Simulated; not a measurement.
## Molecular dynamics, with input and output: CH$_{7}$AlFNS (part 3 of 4)

Continued. System: CH$_{7}$AlFNS. Method: UKS B3LYP-D4/6-31G. It belongs to a series of runs on one base structure; here: dynamics from the start.

Geometry of the input (Å):
```
Al -0.5935  0.1787  -0.2255
S  1.8273  0.3842  -1.2573
C  -1.2163  -1.6795  -0.4772
F  -1.3176  1.6262  -0.5652
H  1.4882  0.8997  0.4285
N  0.6561  0.9247  1.4764
H  1.4910  1.5686  -1.7409
H  -0.7968  -2.0692  -1.4098
H  -0.8648  -2.3347  0.3215
H  -2.3017  -1.7850  -0.5437
H  0.5438  1.8891  1.7671
H  1.0843  0.3971  2.2260
```

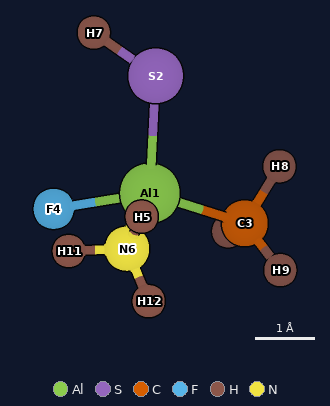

Fig. 1: The geometry at step 57 of the log (ball-and-stick view, seen at a tilt; atoms are numbered from 1 in the order of the input).

Trajectory as extended XYZ, continued:
```
12
Properties=species:S:1:pos:R:3:forces:R:3 step=16 time_fs=8.0 energy=-22792.20413 temperature=712.7
Al   -0.5637    0.1677   -0.2120    2.5504  -0.1175  -0.4768
S     1.8140    0.3853   -1.2692   -1.2082   1.1139  -0.6833
C    -1.2096   -1.7032   -0.4585    0.8656   1.8619  -1.6227
F    -1.3261    1.6599   -0.5684   -0.4819   0.1405   0.1400
H     1.4375    0.9390    0.9424    5.2699  -0.0447  -3.2393
N     0.6618    0.8864    1.4414   -5.8332   0.9722   2.7709
H     1.5769    1.6844   -1.8929    0.2761  -1.3045   0.5793
H    -0.6895   -2.0706   -1.3907   -0.5297   0.1854   1.0432
H    -0.9677   -2.2568    0.4000    0.2497  -1.2600   1.1131
H    -2.2655   -1.6236   -0.6175   -0.8891  -0.4261  -0.1185
H     0.3621    1.8619    1.6072   -0.2059  -0.4008  -0.0855
H     0.8168    0.4713    2.3404   -0.0637  -0.7203   0.5796
12
Properties=species:S:1:pos:R:3:forces:R:3 step=20 time_fs=10.0 energy=-22792.56283 temperature=986.6
Al   -0.5471    0.1627   -0.2086    2.4328   0.4197  -0.5276
S     1.8073    0.3872   -1.2734   -0.9481   0.5961  -0.4233
C    -1.2066   -1.6992   -0.4552    0.4709   1.5636  -0.2522
F    -1.3317    1.6715   -0.5695   -0.2045  -0.3638   0.2829
H     1.6574    0.9223    0.9833   -2.3827  -0.0523   0.4362
N     0.6443    0.8819    1.4403    1.5368  -0.1916  -1.4012
H     1.6187    1.6487   -1.9078    0.1391  -0.8061   0.3787
H    -0.6797   -2.0740   -1.3438   -0.1668  -0.1125   0.2666
H    -1.0066   -2.2781    0.4216    0.1234  -0.7454   0.5135
H    -2.2652   -1.6205   -0.6290   -0.7003  -0.3534  -0.1823
H     0.2868    1.8184    1.5623   -0.0445   0.6958   0.0399
H     0.7413    0.4558    2.3405   -0.2561  -0.6501   0.8689
12
Properties=species:S:1:pos:R:3:forces:R:3 step=24 time_fs=12.0 energy=-22792.11345 temperature=643.3
Al   -0.5271    0.1583   -0.2060    2.1645   0.8413  -0.6115
S     1.7995    0.3899   -1.2780   -0.6519  -0.6605   0.2982
C    -1.2024   -1.6903   -0.4525   -0.8673   0.7832   1.9931
F    -1.3377    1.6823   -0.5700    0.0615  -0.8012   0.4075
H     1.8063    0.9041    1.0296   -4.3139   0.1226   0.6119
N     0.6294    0.8769    1.4367    2.8760  -1.1888  -0.3296
H     1.6656    1.5845   -1.9095   -0.0520   0.4349  -0.2387
H    -0.6752   -2.0824   -1.2879    0.4446  -0.5689  -0.8467
H    -1.0410   -2.3262    0.4606   -0.1020   0.4044  -0.8287
H    -2.2891   -1.6309   -0.6470    0.3210  -0.2731  -0.0558
H     0.2107    1.7977    1.5187    0.3967   0.6645   0.1457
H     0.6565    0.4182    2.3681   -0.2774   0.2415  -0.5455
12
Properties=species:S:1:pos:R:3:forces:R:3 step=28 time_fs=14.0 energy=-22792.10331 temperature=636.7
Al   -0.5040    0.1552   -0.2043    1.8088   1.1520  -0.9107
S     1.7909    0.3917   -1.2823   -0.5415  -1.7765   0.9134
C    -1.2006   -1.6789   -0.4440   -1.2320  -0.1166   2.0250
F    -1.3436    1.6916   -0.5697    0.2910  -1.1475   0.5403
H     1.7948    0.8903    1.0991   -4.3283   0.2233   0.4885
N     0.6221    0.8690    1.4320    2.0438  -0.7284   0.6621
H     1.7108    1.5367   -1.9206   -0.1688   1.5094  -0.8537
H    -0.6564   -2.1103   -1.2600    0.2965  -0.3614  -0.6602
H    -1.0784   -2.3608    0.4713   -0.0705   0.9165  -1.1423
H    -2.3023   -1.6515   -0.6673    0.8754  -0.0933   0.0243
H     0.1506    1.7994    1.4805    1.0562  -0.3051   0.1577
H     0.5619    0.3885    2.3774   -0.0306   0.7275  -1.2444
12
Properties=species:S:1:pos:R:3:forces:R:3 step=32 time_fs=16.0 energy=-22792.71289 temperature=1098.0
Al   -0.4783    0.1536   -0.2039    1.3771   1.3521  -1.3574
S     1.7816    0.3916   -1.2856   -0.5751  -1.2497   0.5768
C    -1.2025   -1.6678   -0.4294   -0.3199  -0.7413   0.3422
F    -1.3489    1.6985   -0.5683    0.4845  -1.4057   0.6657
H     1.6265    0.8849    1.1859   -0.6882   0.2449  -0.2659
N     0.6200    0.8591    1.4290   -1.7458   0.0004   1.1462
H     1.7498    1.5411   -1.9613   -0.1821   0.9283  -0.5591
H    -0.6278   -2.1504   -1.2549   -0.3703   0.3966   0.3430
H    -1.1181   -2.3630    0.4417    0.1167   0.5639  -0.3212
H    -2.2848   -1.6755   -0.6871    0.5233   0.1578  -0.0671
H     0.1293    1.7916    1.4481    1.1904  -0.6542   0.1150
H     0.4662    0.3841    2.3432    0.1893   0.4069  -0.6183
12
Properties=species:S:1:pos:R:3:forces:R:3 step=36 time_fs=18.0 energy=-22792.09121 temperature=633.9
Al   -0.4507    0.1540   -0.2054    0.8726   1.4500  -1.6883
S     1.7717    0.3900   -1.2882   -0.4630   0.0476  -0.2229
C    -1.2054   -1.6589   -0.4136    0.7334  -0.3496  -1.2590
F    -1.3532    1.7025   -0.5655    0.6565  -1.5908   0.7340
H     1.4676    0.8894    1.2553    9.9457   0.3555  -2.2529
N     0.6107    0.8490    1.4294  -11.3568  -0.1453   1.8623
H     1.7817    1.5789   -2.0217   -0.2399  -0.4053   0.2628
H    -0.6119   -2.1764   -1.2387   -0.5877   0.8077   0.7327
H    -1.1533   -2.3457    0.4021    0.2900  -0.3987   1.1425
H    -2.2490   -1.6934   -0.7100   -0.3711   0.3852  -0.2847
H     0.1507    1.7625    1.4202    0.4246   0.2820   0.0964
H     0.3766    0.3936    2.2880    0.0956  -0.4383   0.8771
12
Properties=species:S:1:pos:R:3:forces:R:3 step=41 time_fs=20.5 energy=-22792.60916 temperature=1022.1
Al   -0.4145    0.1574   -0.2107    0.1756   1.4864  -1.6692
S     1.7585    0.3882   -1.2919   -0.1110   0.8566  -0.7909
C    -1.2059   -1.6491   -0.3992    0.6682  -0.0947  -0.8183
F    -1.3567    1.7031   -0.5600    0.8337  -1.7069   0.6944
H     1.6355    0.9050    1.2562   -2.2012  -0.6135   0.2970
N     0.5677    0.8357    1.4346    1.6658  -0.5536  -1.0988
H     1.8083    1.6031   -2.0821   -0.3340  -1.2065   0.8117
H    -0.6195   -2.1688   -1.1839    0.0232   0.3916   0.0648
H    -1.1828   -2.3433    0.4116    0.1991  -0.3156   1.2216
H    -2.2242   -1.6950   -0.7533   -0.6514   0.5198  -0.2105
H     0.1950    1.7518    1.3911   -0.4756   1.7173   0.2148
H     0.2696    0.3824    2.2674    0.2075  -0.4808   1.2835
12
Properties=species:S:1:pos:R:3:forces:R:3 step=45 time_fs=22.5 energy=-22792.20569 temperature=714.9
Al   -0.3852    0.1624   -0.2176   -0.3978   1.4579  -1.4658
S     1.7478    0.3878   -1.2959    0.1434   0.6700  -0.6715
C    -1.2041   -1.6417   -0.3905   -0.5421  -0.3307   0.8524
F    -1.3576    1.6996   -0.5540    0.9300  -1.7054   0.6112
H     1.7442    0.8964    1.2559   -4.4688  -0.7863   0.5864
N     0.5330    0.8238    1.4365    2.9498   0.3773  -0.0628
H     1.8155    1.5745   -2.0981   -0.3577  -0.9829   0.7032
H    -0.6261   -2.1454   -1.1358    0.7899  -0.3823  -0.8225
H    -1.1975   -2.3540    0.4695    0.0300   0.7383  -0.1383
H    -2.2298   -1.6745   -0.7963    0.0878   0.4833   0.2655
H     0.2156    1.8041    1.3773    0.0172  -0.1389   0.4635
H     0.1937    0.3549    2.3012    0.8185   0.5997  -0.3212
12
Properties=species:S:1:pos:R:3:forces:R:3 step=49 time_fs=24.5 energy=-22792.34537 temperature=823.2
Al   -0.3564    0.1696   -0.2266   -0.9825   1.3110  -1.3654
S     1.7373    0.3881   -1.3006    0.2548  -0.2871  -0.0651
C    -1.2037   -1.6354   -0.3796   -0.7736  -0.4101   1.0541
F    -1.3567    1.6927   -0.5468    0.9819  -1.6379   0.5295
H     1.6881    0.8583    1.2777   -4.0735  -0.7310   0.6166
N     0.5062    0.8129    1.4382    2.4934   1.5105   0.6635
H     1.8093    1.5105   -2.0889   -0.3110   0.0018   0.0460
H    -0.6052   -2.1345   -1.1157    0.6769  -0.5064  -0.6549
H    -1.2108   -2.3387    0.5241   -0.0664   1.1236  -0.9197
H    -2.2327   -1.6359   -0.8296    0.6261   0.3224   0.6179
H     0.2354    1.8527    1.3806    0.1624  -1.6831   0.5378
H     0.1478    0.3479    2.3259    1.0115   0.9862  -1.0603
12
Properties=species:S:1:pos:R:3:forces:R:3 step=53 time_fs=26.5 energy=-22792.89125 temperature=1235.3
Al   -0.3291    0.1786   -0.2376   -1.5795   1.0307  -1.3543
S     1.7270    0.3880   -1.3053    0.3140  -1.5637   0.7923
C    -1.2054   -1.6302   -0.3656    0.4294  -0.1788  -0.2172
F    -1.3538    1.6825   -0.5385    0.9905  -1.5183   0.4535
H     1.4875    0.7925    1.3218    0.7238  -0.6384   0.1380
N     0.4857    0.8059    1.4416   -1.0003   1.7397   0.7985
H     1.7913    1.4479   -2.0790   -0.2280   1.3075  -0.8923
H    -0.5611   -2.1409   -1.1179   -0.2447   0.0057   0.3674
H    -1.2266   -2.2830    0.5468   -0.1120   0.6308  -0.6282
H    -2.2138   -1.5851   -0.8405    0.4602   0.1249   0.5589
H     0.2599    1.8428    1.4036   -0.1785  -1.3237   0.3340
H     0.1382    0.3757    2.3143    0.4249   0.3837  -0.3508
12
Properties=species:S:1:pos:R:3:forces:R:3 step=57 time_fs=28.5 energy=-22792.40289 temperature=872.3
Al   -0.3040    0.1891   -0.2505   -2.1332   0.7039  -1.2369
S     1.7171    0.3862   -1.3092    0.5463  -1.5641   0.7513
C    -1.2057   -1.6255   -0.3524    1.8372   0.7589  -1.6061
F    -1.3488    1.6692   -0.5292    0.9500  -1.3418   0.3612
H     1.3405    0.6989    1.3679    8.8620  -1.2446  -0.8169
N     0.4608    0.8037    1.4472   -7.2710   1.2478   0.3863
H     1.7643    1.4313   -2.1003   -0.2235   1.3497  -0.9279
H    -0.5252   -2.1481   -1.1078   -0.8458   0.2557   0.9127
H    -1.2466   -2.2049    0.5485   -0.1570  -0.3997   0.6046
H    -2.1791   -1.5292   -0.8311   -0.2586   0.0081   0.1434
H     0.2777    1.7882    1.4390   -0.4805   0.9726  -0.0014
H     0.1426    0.4163    2.2930   -0.8258  -0.7466   1.4297
12
Properties=species:S:1:pos:R:3:forces:R:3 step=61 time_fs=30.5 energy=-22792.88466 temperature=1233.6
Al   -0.2819    0.2006   -0.2651   -2.5314   0.4036  -0.8806
S     1.7080    0.3826   -1.3123    0.9111  -0.2542  -0.3874
C    -1.2004   -1.6184   -0.3439    2.1965   1.4605  -1.5409
F    -1.3419    1.6531   -0.5193    0.8365  -1.0871   0.2260
H     1.4508    0.5700    1.3902   -1.0713   0.7176  -0.0794
N     0.4213    0.8039    1.4537    2.5999  -2.0811   0.0786
H     1.7286    1.4620   -2.1538   -0.2393   0.0829   0.0503
H    -0.5194   -2.1471   -1.0652   -0.7072  -0.0459   0.6079
H    -1.2726   -2.1400    0.5712   -0.1813  -0.7594   1.1102
H    -2.1536   -1.4728   -0.8161   -0.7251  -0.0494  -0.1895
H     0.2791    1.7692    1.4750   -0.1264   2.3714  -0.1429
H     0.1190    0.4320    2.3198   -0.9621  -0.7591   1.1478
12
Properties=species:S:1:pos:R:3:forces:R:3 step=65 time_fs=32.5 energy=-22792.44502 temperature=899.1
Al   -0.2635    0.2127   -0.2810   -2.7330   0.0875  -0.4117
S     1.6999    0.3787   -1.3159    1.2037   0.7564  -1.3283
C    -1.1885   -1.6067   -0.3398    0.7346   1.6932   0.5158
F    -1.3334    1.6349   -0.5089    0.6444  -0.7546   0.0750
H     1.5507    0.4636    1.4073   -3.9578   1.8089   0.1406
N     0.3864    0.7995    1.4610    4.0915  -1.4266   2.0498
H     1.6841    1.4972   -2.2062   -0.1772  -0.8734   0.8263
H    -0.5385   -2.1495   -1.0016    0.1077  -0.8478  -0.3774
H    -1.3049   -2.1007    0.6303   -0.0294  -0.0634  -0.1512
H    -2.1527   -1.4187   -0.8067   -0.2637  -0.2191  -0.0674
H     0.2767    1.8261    1.5057    0.4896  -0.3254  -0.1911
H     0.0618    0.4217    2.3841   -0.1104   0.1642  -1.0802
12
Properties=species:S:1:pos:R:3:forces:R:3 step=69 time_fs=34.5 energy=-22792.32662 temperature=809.9
Al   -0.2489    0.2249   -0.2975   -2.7886  -0.3028  -0.0108
S     1.6932    0.3756   -1.3210    1.3896   1.0499  -1.6497
C    -1.1742   -1.5896   -0.3343   -0.6051   1.7169   1.7339
F    -1.3236    1.6152   -0.4983    0.3781  -0.3545  -0.0735
H     1.5066    0.4238    1.4296   -3.7637   1.8810   0.2561
N     0.3626    0.7913    1.4736    3.6172  -0.0592   2.6394
H     1.6329    1.5013   -2.2288   -0.0795  -1.0792   1.0025
H    -0.5548   -2.1831   -0.9508    0.4437  -1.1910  -0.8076
H    -1.3382   -2.0646    0.6847    0.1901   0.4524  -1.1750
H    -2.1612   -1.3731   -0.7996    0.4503  -0.4343   0.1522
H     0.2910    1.8745    1.5292    0.5238  -2.1673  -0.2461
H    -0.0014    0.4156    2.4122    0.2442   0.4883  -1.8216
12
Properties=species:S:1:pos:R:3:forces:R:3 step=73 time_fs=36.5 energy=-22792.96993 temperature=1297.1
Al   -0.2383    0.2366   -0.3140   -2.6603  -0.7935   0.3036
S     1.6882    0.3737   -1.3280    1.5224   0.6702  -1.3387
C    -1.1614   -1.5673   -0.3239   -0.1260   0.7463   0.8377
F    -1.3129    1.5948   -0.4879    0.0372   0.1192  -0.2117
H     1.3272    0.4524    1.4614   -0.0774   0.5367   0.2496
N     0.3483    0.7828    1.4930    0.9192   1.0607   1.4493
H     1.5786    1.4661   -2.2148   -0.0114  -0.5781   0.5842
H    -0.5582   -2.2575   -0.9266   -0.3790  -0.1256   0.0135
H    -1.3646   -2.0129    0.6979    0.2758   0.4008  -0.9987
H    -2.1543   -1.3437   -0.7877    0.5971  -0.4811   0.0906
H     0.3241    1.8469    1.5433    0.1268  -1.6109  -0.2380
H    -0.0577    0.4260    2.3760   -0.2244   0.0552  -0.7414
12
Properties=species:S:1:pos:R:3:forces:R:3 step=77 time_fs=38.5 energy=-22792.41525 temperature=882.1
Al   -0.2315    0.2472   -0.3301   -2.2254  -1.3669   0.5967
S     1.6851    0.3726   -1.3365    1.6993  -0.3340  -0.4646
C    -1.1488   -1.5426   -0.3108    0.8396  -0.1475  -0.6640
F    -1.3023    1.5746   -0.4779   -0.3736   0.6664  -0.3235
H     1.1726    0.4904    1.5020    8.8804  -3.0745   0.1709
N     0.3348    0.7775    1.5163   -6.5430   2.2246  -0.6664
H     1.5234    1.4108   -2.1802   -0.0530   0.5612  -0.3765
H    -0.5749   -2.3367   -0.9027   -0.8834   1.0276   0.6667
H    -1.3812   -1.9472    0.6761    0.1398  -0.0661   0.2468
H    -2.1265   -1.3319   -0.7731    0.1198  -0.3097  -0.2430
H     0.3617    1.7661    1.5488   -0.3534   1.5402  -0.0988
H    -0.1247    0.4371    2.3145   -1.2471  -0.7214   1.1556
12
Properties=species:S:1:pos:R:3:forces:R:3 step=81 time_fs=40.5 energy=-22792.82539 temperature=1186.7
Al   -0.2278    0.2559   -0.3453   -1.5298  -1.9128   0.9894
S     1.6840    0.3710   -1.3457    1.9007  -1.0511   0.1405
C    -1.1337   -1.5181   -0.2998    1.0998  -0.4213  -1.3779
F    -1.2924    1.5557   -0.4685   -0.8417   1.2638  -0.4278
H     1.2758    0.4396    1.5513   -0.0794  -0.3311   0.4874
N     0.3086    0.7763    1.5381    1.6891  -2.1985  -1.0960
H     1.4661    1.3762   -2.1594   -0.1483   1.3965  -1.1000
H    -0.6228   -2.3794   -0.8556   -0.5553   1.2580   0.5989
H    -1.3927   -1.8836    0.6637   -0.0637  -0.3831   1.3539
H    -2.0944   -1.3318   -0.7677   -0.4417  -0.0618  -0.5264
H     0.3877    1.7398    1.5508   -0.3421   2.8708   0.1297
H    -0.2343    0.4241    2.2897   -0.6875  -0.4295   0.8281
12
Properties=species:S:1:pos:R:3:forces:R:3 step=85 time_fs=42.5 energy=-22792.46704 temperature=915.2
Al   -0.2263    0.2618   -0.3591   -0.7631  -2.3023   1.3554
S     1.6851    0.3684   -1.3548    1.7892  -0.3367  -0.4328
C    -1.1155   -1.4950   -0.2926   -0.2232  -0.2094  -0.1939
F    -1.2842    1.5395   -0.4601   -1.2994   1.8247  -0.5006
H     1.4035    0.3682    1.6175   -4.0875   1.1573   0.3416
N     0.2848    0.7708    1.5572    3.9038  -1.1216   0.1608
H     1.4039    1.3902   -2.1767    0.0209   0.7563  -0.6042
H    -0.6901   -2.3775   -0.7873    0.3766   0.3190  -0.0671
H    -1.4054   -1.8322    0.6970    0.0746  -0.0048   0.6750
H    -2.0772   -1.3344   -0.7810   -0.3766   0.0901  -0.3428
H     0.3995    1.8054    1.5577   -0.5205  -0.7548   0.3330
H    -0.3661    0.3971    2.2928    1.1052   0.5822  -0.7245
12
Properties=species:S:1:pos:R:3:forces:R:3 step=89 time_fs=44.5 energy=-22792.18019 temperature=696.6
Al   -0.2260    0.2645   -0.3710   -0.0914  -2.4311   1.5261
S     1.6884    0.3654   -1.3644    1.4181   0.8371  -1.3566
C    -1.0982   -1.4723   -0.2859   -2.0142   0.3280   1.2641
F    -1.2786    1.5269   -0.4526   -1.6494   2.2410  -0.5226
H     1.3846    0.3375    1.6967   -4.2366   1.3269   0.1311
N     0.2713    0.7621    1.5766    3.3682   0.1169   0.5015
H     1.3431    1.4317   -2.2159    0.3727  -0.3845   0.3044
H    -0.7432   -2.3650   -0.7217    1.2071  -0.9920  -0.7068
H    -1.4149   -1.7810    0.7544    0.3242   0.4320  -0.5981
H    -2.0729   -1.3338   -0.8064    0.1403   0.1521   0.1466
H     0.3917    1.8497    1.5768   -0.6277  -2.4893   0.3496
H    -0.4594    0.3899    2.2723    1.7889   0.8629  -1.0393
12
Properties=species:S:1:pos:R:3:forces:R:3 step=93 time_fs=46.5 energy=-22792.70285 temperature=1091.9
Al   -0.2257    0.2637   -0.3807    0.4759  -2.2800   1.4872
S     1.6934    0.3634   -1.3757    1.0880   1.4403  -1.7856
C    -1.0869   -1.4490   -0.2757   -2.3851  -0.5804   1.1313
F    -1.2764    1.5188   -0.4462   -1.8078   2.4375  -0.4832
H     1.2121    0.3543    1.7816   -1.0304   0.1431   0.2711
N     0.2668    0.7536    1.5971    0.8929   0.8008  -0.3597
H     1.2962    1.4603   -2.2449    0.6069  -0.9698   0.7583
H    -0.7534   -2.3840   -0.6797    1.0509  -0.4462  -0.3656
H    -1.4129   -1.7146    0.7917    0.3317   0.4450  -1.0479
H    -2.0640   -1.3275   -0.8268    0.4329   0.1495   0.4492
H     0.3609    1.8066    1.6085   -0.4190  -1.4414   0.1432
H    -0.4892    0.4132    2.2155    0.7630   0.3016  -0.1983
```

The B3LYP-D4/6-31G dynamics run behind this (12 atoms in its input) took 16 min (wall time) on one thread of Arm Neoverse V1, with a peak memory of 0.23 GiB. Launch command: `dft run input.yaml --threads 1 --pin off --max-ram 2048MiB --backend cpu --events-out ev --progress --plain --runs-dir out`. The host was shared, so the time is rough. The program was a development build.
